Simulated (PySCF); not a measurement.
## NMR shielding calculation, with input and output: CH$_{11}$ClSi$_{4}$

The run: NMR shielding calculation of CH$_{11}$ClSi$_{4}$. Method and program: GIAO X3LYP/ANO-RCC-VDZP NMR shielding, non-relativistic, IEF-PCM chloroform (PySCF 2.14.0).

The geometry comes from this level: GFN2-xTB. It belongs to a series of runs on one base structure; here: solvent chloroform; X3LYP/ANO-RCC-VDZP. Figures and captions count atoms from 1; the log counts them from 0 in places.

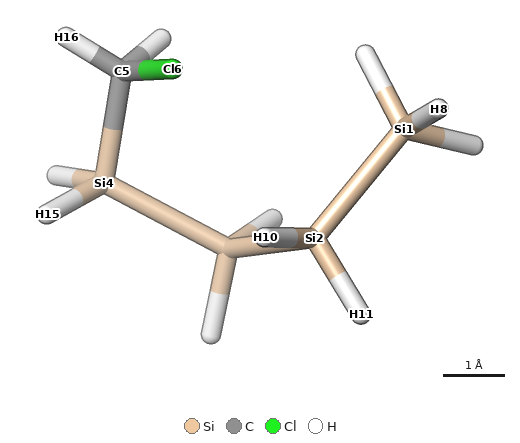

**Figure 1.** The input geometry (stick view, seen at a tilt; atoms are numbered from 1 in the order of the input).

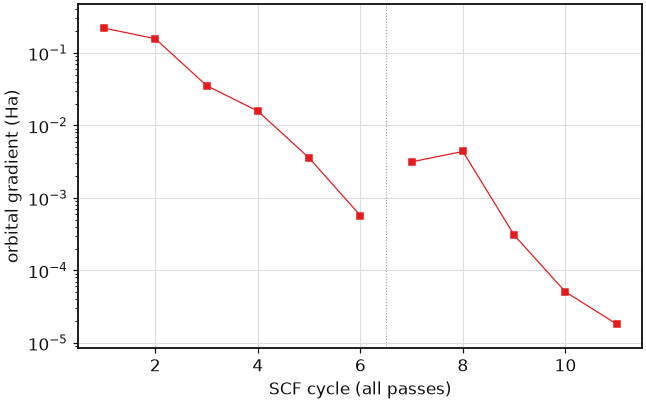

**Figure 2.** Convergence of the self-consistent field: orbital gradient against the SCF cycle. The dotted line marks the change from a coarse to the final integration grid. The first 6 cycles use a coarse grid, the final grid takes over at cycle 7, and the field converges after 11 cycles in all.

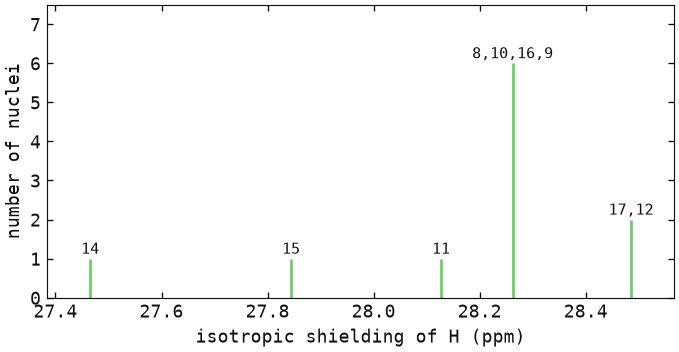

**Figure 3.** Isotropic shieldings of the hydrogen nuclei in this fixed geometry, labelled by atom number; shielding grows to the right, so chemical shift grows to the left. The least shielded is H14 (27.5 ppm), the most shielded H12 (28.5 ppm).

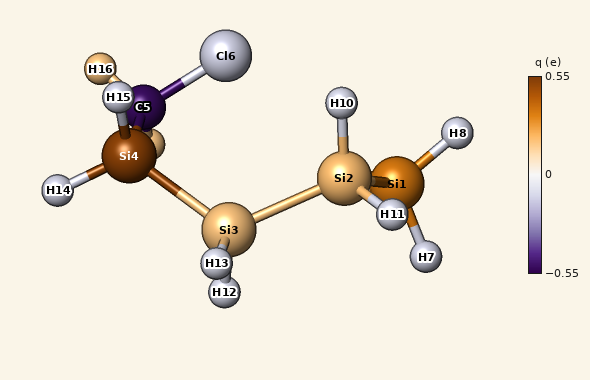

**Figure 4.** IAO charges, as the colour of each atom (ball-and-stick view, seen at a tilt; atoms are numbered from 1 in the order of the input). By element: Si +0.18 to +0.52, C −0.51, Cl −0.12 and H −0.12 to +0.18 e.

The input and output of the run follow.

## Input
```
{"job": {"kind": "nmr", "xc": "X3LYP", "basis": "ANO-RCC-VDZP", "solvent": "chloroform", "pop": true}, "charge": 0, "multiplicity": 1}
Si     2.676701     1.093168    -0.327396
Si     1.682353    -0.809889     0.538686
Si    -0.229209    -1.535630    -0.582207
Si    -2.280910    -0.709988     0.109791
C     -2.171608     1.202953     0.186596
Cl    -0.861613     1.669865     1.309390
H      3.455907     0.782507    -1.530691
H      3.594855     1.755002     0.600880
H      1.688498     2.094523    -0.731828
H      1.364370    -0.644232     1.965549
H      2.660496    -1.914837     0.547084
H     -0.083081    -1.224656    -2.018291
H     -0.351751    -3.003081    -0.577183
H     -3.451939    -0.946073    -0.749157
H     -2.689709    -1.118512     1.458398
H     -3.079376     1.666543     0.563611
H     -1.930983     1.654368    -0.773143
```

The first line tells a small driver script what to run in PySCF; the rest is the geometry in Å.

Command:
```bash
OMP_NUM_THREADS=1 python <driver script> task.json out
```

## Log
```
coarse grid: 16032 points
cycle   1  E = -1661.8761624671  dE =  9.117e-03  |g| = 2.206e-01  |ddm| = 5.078e+00
cycle   2  E = -1661.8844673687  dE = -8.305e-03  |g| = 1.571e-01  |ddm| = 4.798e-01
cycle   3  E = -1661.8918794262  dE = -7.412e-03  |g| = 3.548e-02  |ddm| = 2.222e-01
cycle   4  E = -1661.8921869276  dE = -3.075e-04  |g| = 1.577e-02  |ddm| = 4.871e-02
cycle   5  E = -1661.8922543024  dE = -6.737e-05  |g| = 3.562e-03  |ddm| = 1.886e-02
cycle   6  E = -1661.8922579969  dE = -3.694e-06  |g| = 5.708e-04  |ddm| = 3.948e-03
final grid: 129752 points
cycle   7  E = -1661.8953563962  dE = -9.469e-06  |g| = 3.148e-03  |ddm| = 2.066e-02
cycle   8  E = -1661.8953540298  dE =  2.366e-06  |g| = 4.373e-03  |ddm| = 7.182e-03
cycle   9  E = -1661.8953591756  dE = -5.146e-06  |g| = 3.068e-04  |ddm| = 4.322e-03
cycle  10  E = -1661.8953592081  dE = -3.253e-08  |g| = 5.054e-05  |ddm| = 4.363e-04
cycle  11  E = -1661.8953592089  dE = -8.158e-10  |g| = 1.817e-05  |ddm| = 8.804e-05
converged SCF energy = -1661.8953592089

GIAO shielding tensors (ppm)
atom      isotropic    diamagn.    paramagn.     s11        s22        s33       span
  0 Si     514.147     888.416    -374.268    496.050    507.714    538.678     42.627
  1 Si     515.313     889.275    -373.962    501.366    514.048    530.526     29.161
  2 Si     520.410     890.471    -370.061    505.963    518.656    536.610     30.647
  3 Si     460.306     889.085    -428.778    419.624    454.737    506.557     86.933
  4 C      151.638     237.852     -86.214    122.536    140.743    191.636     69.100
  5 Cl     916.503    1162.598    -246.095    821.404    857.950   1070.156    248.752
  6 H       28.309      29.490      -1.182     25.147     25.778     34.002      8.855
  7 H       28.193      28.908      -0.716     25.016     25.542     34.020      9.005
  8 H       28.269      32.942      -4.673     24.255     28.503     32.050      7.794
  9 H       28.222      31.812      -3.590     24.649     27.493     32.523      7.874
 10 H       28.127      28.568      -0.441     24.235     25.655     34.492     10.257
 11 H       28.489      32.001      -3.512     25.210     26.365     33.891      8.681
 12 H       28.339      29.048      -0.709     24.467     25.873     34.678     10.211
 13 H       27.465      28.936      -1.471     23.774     25.125     33.498      9.724
 14 H       27.844      30.545      -2.701     24.689     25.944     32.899      8.210
 15 H       28.240      28.592      -0.352     21.874     27.130     35.716     13.842
 16 H       28.482      31.681      -3.199     23.867     26.945     34.634     10.766
```

## Results in brief

- outcome: converged
- total energy: −1661.895359 hartree
- HOMO: −7.68 eV
- LUMO: −0.62 eV
- dipole moment: 1.83 D
- isotropic shielding, Si: 460.3 to 520.4 ppm
- isotropic shielding, C: 151.6 ppm
- isotropic shielding, Cl: 916.5 ppm
- isotropic shielding, H: 27.5 to 28.5 ppm
- hardware: 1 CPU thread, shared host
- wall time: 47 s
- peak memory: 0.92 GiB

## Notes

Settings chosen away from the usual ones: solvent chloroform; X3LYP/ANO-RCC-VDZP.

Hardware: one thread of Arm Neoverse V1. The machine was shared with other jobs.
